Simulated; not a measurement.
## Ligand exchange: C3HF5 + C3H8Ge → C3H2F4 + C3H7FGe

Species: C3HF5 `F/C=C(\F)C(F)(F)F`, singlet; C3H8Ge `C=C[CH2][GeH3]`, singlet; C3H2F4 (2,3,3,3-tetrafluoropropene) `C=C(F)C(F)(F)F`, singlet; C3H7FGe `C=C[CH2][GeH2][F]`, singlet. The partners trade F for H: C–F and Ge–H bonds give way to C–H and Ge–F.

Shapes, held fixed at every level: PBE0-D4/def2-TZVP. Flexible molecules stand in one conformer, not always the lowest. Programs: an electronic-structure code. The zero-point and thermal change to 298 K, harmonic and unscaled (PBE0-D4/def2-TZVP), is +5.7 kJ/mol.

| level | kind | ΔH(298 K) (kJ/mol) | less CCSD(T)/def2-TZVPP |
| --- | --- | --- | --- |
| HF/def2-SVP | Hartree–Fock | -158.4 | +0.1 |
| HF/def2-TZVPP | Hartree–Fock | -166.5 | -8.0 |
| B3LYP-D4/def2-TZVPP | global hybrid | -153.8 | +4.7 |
| BHLYP-D4/def2-TZVPP | global hybrid | -160.2 | -1.7 |
| MP2/def2-SVP | perturbation theory | -157.0 | +1.5 |
| CCSD(T)/def2-SVP | coupled cluster or CI | -148.3 | +10.2 |
| CCSD/def2-SVP | coupled cluster or CI | -150.7 | +7.8 |
| CCSD(T)/def2-TZVPP | coupled cluster or CI | -158.5 | 0.0 |

The highest level, CCSD(T)/def2-TZVPP, gives ΔH(298 K) = -158.5 kJ/mol; the levels span -166.5 to -148.3. The column of differences is taken from that level and isn't an error. No measured value is set beside it here. Relativity is left out for Ge. Outer-core shells of Ge are correlated, in sets that cover them unevenly.

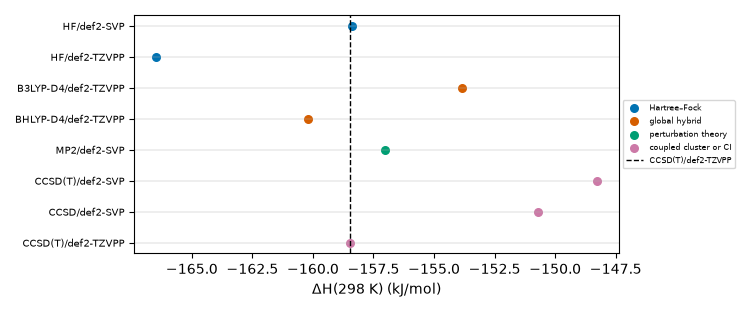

The values of the table, level by level.

Cost: 20 timed runs behind this (inputs of 9 to 12 atoms) took 2.3 s to 6.4 min of wall time each (median 9.3 s), on 4 to 8 threads of Arm Neoverse V1 or Intel Xeon Platinum 8488C (where recorded). Of these: BHLYP-D4/def2-TZVPP single point (4 runs), 2.3 to 4.2 s each; CCSD(T)/def2-TZVPP single point (4 runs), 94 s to 6.4 min each. The times give a sense of scale, and aren't a controlled comparison. Some hosts were shared, and the program was a development build.
